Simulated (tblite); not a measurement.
**Run report: C7H9P, frequency calculation**

The run: frequency calculation of C7H9P. Method and program: GFN2-xTB harmonic vibrations, gas phase (tblite 0.8.0).

It belongs to a series of runs on one base structure; here: iPr replaced by CH3.

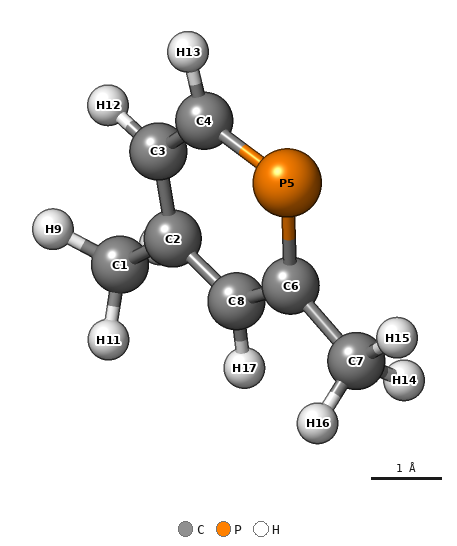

*The structure as given in the input (ball-and-stick view, seen at a tilt; atoms are numbered from 1 in the order of the input).*

Bond lengths as drawn: C–C 1.38 to 1.50 Å, C–H 1.08 to 1.09 Å and C–P 1.73 to 1.75 Å.

### The input
```
{"job": {"kind": "ir", "xc": "GFN2-xTB", "basis": "xTB"}, "charge": 0, "multiplicity": 1}
C     -1.534677    -1.920299    -0.107515
C     -0.895571    -0.571234     0.033635
C     -1.690604     0.541296     0.286222
C     -1.198429     1.820768     0.413348
P      0.465263     2.285056     0.280631
C      1.193859     0.730266    -0.033024
C      2.685520     0.690359    -0.215552
C      0.480575    -0.450711    -0.115053
H     -2.450928    -1.980192     0.475224
H     -1.787383    -2.104437    -1.152647
H     -0.857662    -2.707484     0.216261
H     -2.758313     0.388680     0.389103
H     -1.898616     2.623002     0.615182
H      2.942285     0.236707    -1.172873
H      3.105442     1.694018    -0.181305
H      3.149692     0.093869     0.570491
H      1.042550    -1.357633    -0.312037
```

The first line tells a small driver script what to run in tblite; the rest is the geometry in Å.

Machine: 1 CPU thread, shared host.

Command:
```bash
OMP_NUM_THREADS=1 python <driver script> task.json out
```

### What the program printed
```
mode    cm-1     km/mol
  1     -43.6      0.40
  2      78.8      0.50
  3     139.3      0.20
  4     183.0      0.88
  5     261.0      0.33
  6     330.3      0.86
  7     368.2      0.29
  8     382.7      0.48
  9     439.7      0.01
 10     495.7      0.35
 11     573.0      2.54
 12     645.7      0.42
 13     759.3      1.88
 14     773.4      7.57
 15     828.8      1.15
 16     877.1      0.53
 17     911.7      0.07
 18     955.1      0.78
 19    1002.5      5.49
 20    1020.7      9.22
 21    1028.7      9.46
 22    1037.0      2.89
 23    1146.7     18.23
 24    1194.7      0.73
 25    1235.9     23.12
 26    1286.4      3.45
 27    1382.7      2.68
 28    1388.1      3.47
 29    1401.3      5.03
 30    1405.2      5.37
 31    1469.1      5.38
 32    1478.8      4.73
 33    1482.9      2.57
 34    1484.8      4.53
 35    1505.5      0.50
 36    1576.5     12.53
 37    2990.5     19.74
 38    2991.5     34.11
 39    3004.3     19.38
 40    3023.6     22.26
 41    3025.9     21.33
 42    3029.8     25.18
 43    3036.3     25.19
 44    3037.0     25.49
 45    3043.8     72.14
```

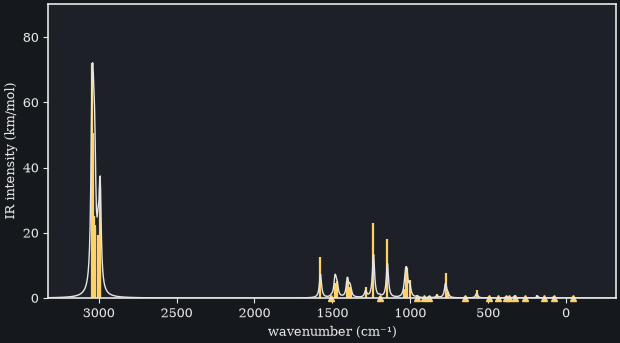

*Harmonic infrared spectrum, unscaled: sticks (degenerate modes added up, dark ones marked on the axis) with a Lorentzian envelope of 16 cm⁻¹ full width, scaled to the tallest stick; imaginary modes are drawn at negative wavenumbers.*

45 modes from 44i to 3044 cm⁻¹, 1 imaginary beyond 8i (44i cm⁻¹): not a clean minimum; so soft a mode can be a shallow saddle, an incomplete relaxation or noise of the force constants. The strongest line is at 3044 cm⁻¹ (72 km/mol).

### Key numbers

```csv
quantity,value
outcome,converged
total energy,−600.4618 eV
zero-point energy,85.3640 kcal/mol
peak memory,0.18 GiB
```
